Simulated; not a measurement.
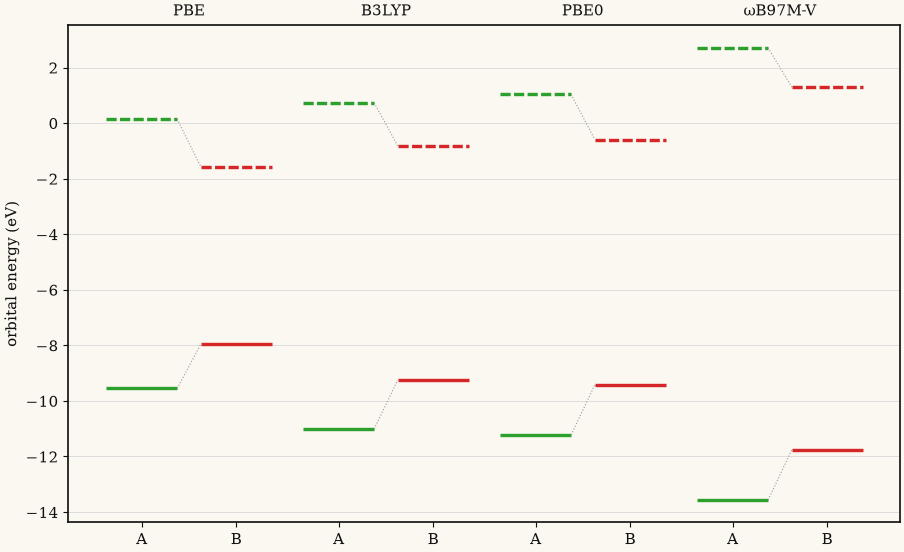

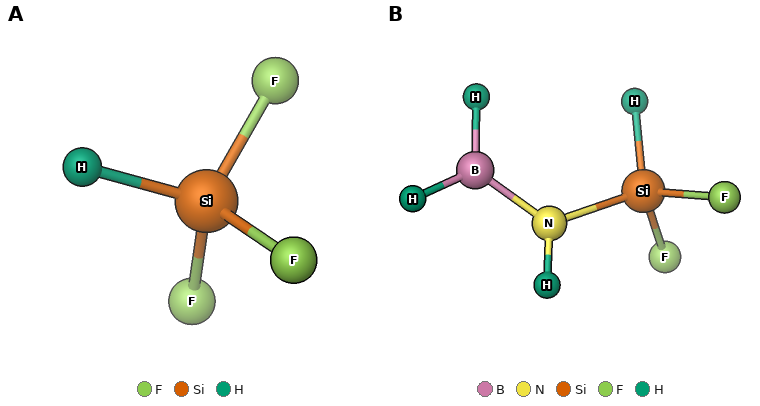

One change: A, SiHF₃ (SMILES F[SiH](F)F), becomes B, BSiNH₄F₂ (SMILES BN[SiH](F)F). F on Si is replaced by BNH₃ (bound through N). HOMO (solid) and LUMO (dashed) computed in def2-TZVPP at PBE0-D4/def2-TZVP geometries, both minima by their frequencies, gas phase. Empty levels above zero depend strongly on the basis.

What does the change do to HOMO and LUMO?

PBE: the HOMO rises by 1.59 eV, the LUMO falls by 1.72 eV, and the separation goes from 9.69 to 6.38 eV. B3LYP: the HOMO rises by 1.76 eV, the LUMO falls by 1.55 eV, and the separation goes from 11.73 to 8.42 eV. PBE0: the HOMO rises by 1.79 eV, the LUMO falls by 1.62 eV, and the separation goes from 12.25 to 8.83 eV. ωB97M-V: the HOMO rises by 1.79 eV, the LUMO falls by 1.41 eV, and the separation goes from 16.26 to 13.07 eV.

Do the functionals agree on the effect?

They agree on the direction for both levels; the HOMO shift lies between 1.59 and 1.79 eV and the LUMO shift between −1.72 and −1.41 eV, while the separations themselves differ by up to 6.7 eV between functionals.

Caveats: one conformer of each flexible molecule.
